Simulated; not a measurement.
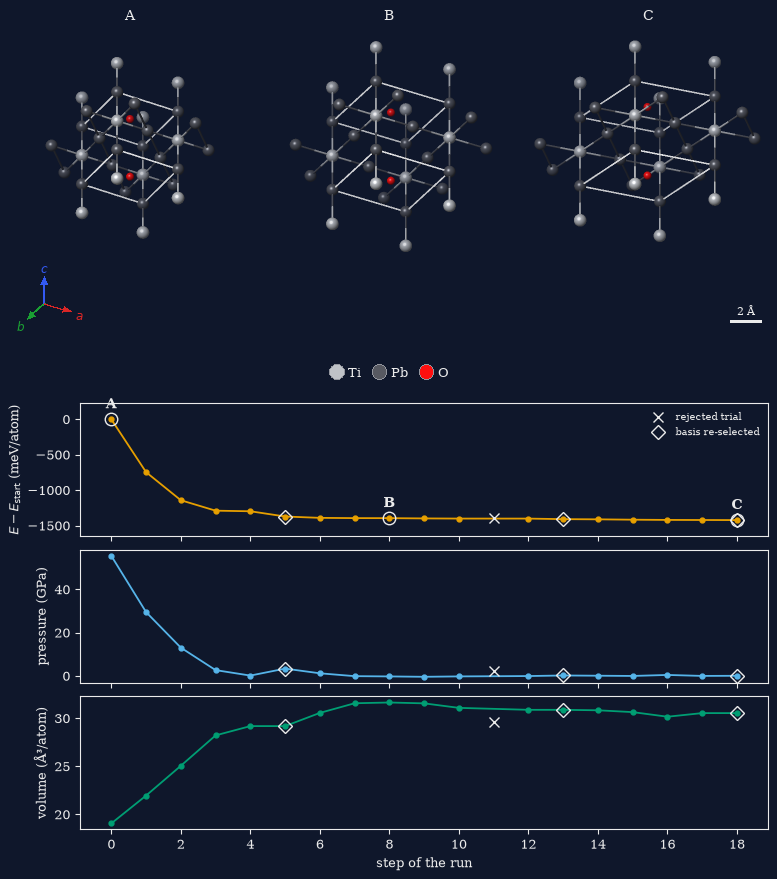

Frames of a relaxation of solid TiPb3O (a generated structure, set up in Cmmm) (coarse preliminary run), marked on the history of the run. Style: ball-and-stick. Shown: the cell of the calculation, from a free direction.

The calculation used DFT PBE, scalar-relativistic, plane waves, PAW.

The input:
```yaml
crystal:
  lattice:
    - [3.20952184, -3.24826379, 0.0]
    - [3.20952184, 3.24826379, 0.0]
    - [0.0, 0.0, 4.57275131]
  atoms:
    - { symbol: Ti, position: [0.0, 0.0, 0.5], spin: 1.0 }
    - { symbol: Pb, position: [0.0, 0.0, 0.0] }
    - { symbol: Pb, position: [0.0, 0.5, 0.5] }
    - { symbol: Pb, position: [0.5, 0.0, 0.5] }
    - { symbol: O, position: [0.5, 0.5, 0.0] }
basis:
  ecutwfc: 420
kpoints:
  mp_grid: { grid: [4, 4, 4] }
hamiltonian:
  xc: pbe
scf:
  occupations: { method: gaussian, width: 0.1 }
  lower_state_search: "off"
output:
  forces: true
  stress: true
  eigenvalues: true
  populations: true
magnetization:
  spin_polarized: true
relax:
  adjacent_minimum: "off"
  f_tol: 0.04
  max_steps: 70
  cell: { stress_tol: 0.4 }
```

Run as
```bash
dft run input.yaml --threads 1 --pin off --max-ram 2560MiB --backend cpu --events-out ev --progress --plain --runs-dir out
```

Q: Describe the path.

A: After 14 accepted moves (18 points after the start) the energy has fallen by 1421 meV per atom. All forces vanish by symmetry, so only the cell relaxes. The pressure goes from 55.53 to 0.10 GPa. The line search rejected the trial step at point 11 of the run. At 3 points the geometry stayed and the basis and grid were re-selected for the new cell (energy shift of 74.1 meV per atom at most each time). The atoms keep their places relative to the cell (all moves are under 0.005 Å). The volume changes by +60.2 %, with a = b 4.566 → 5.497 Å (+20.4 %), c 4.573 → 5.448 Å (+19.1 %), γ 90.7° → 111.9°. Near-neighbour distances that change, for instance: Ti1–Pb3 2.283 → 2.749 Å, Ti1–Pb2 2.286 → 2.724 Å, Pb3–Pb4 3.210 → 3.077 Å. Bond angles that change, for instance: Pb3–Ti1–Pb4 90.7° → 111.9°, Pb3–Ti1–Pb4 89.3° → 68.1°, Ti1–Pb3–Pb4 134.7° → 124.0°. The space group stays Cmmm (No. 65). From step 0 to 8: volume +66.0 %, energy −1394 meV per atom. From step 8 to 18: volume −3.5 %, energy −27.2 meV per atom.

Cost: the PBE cell relaxation behind this (5 atoms in its input) took 4.5 min of wall time on one thread of Intel Xeon Platinum 8488C (Sapphire Rapids), with a peak memory of 0.62 GiB. The host was shared, and the program was a development build.
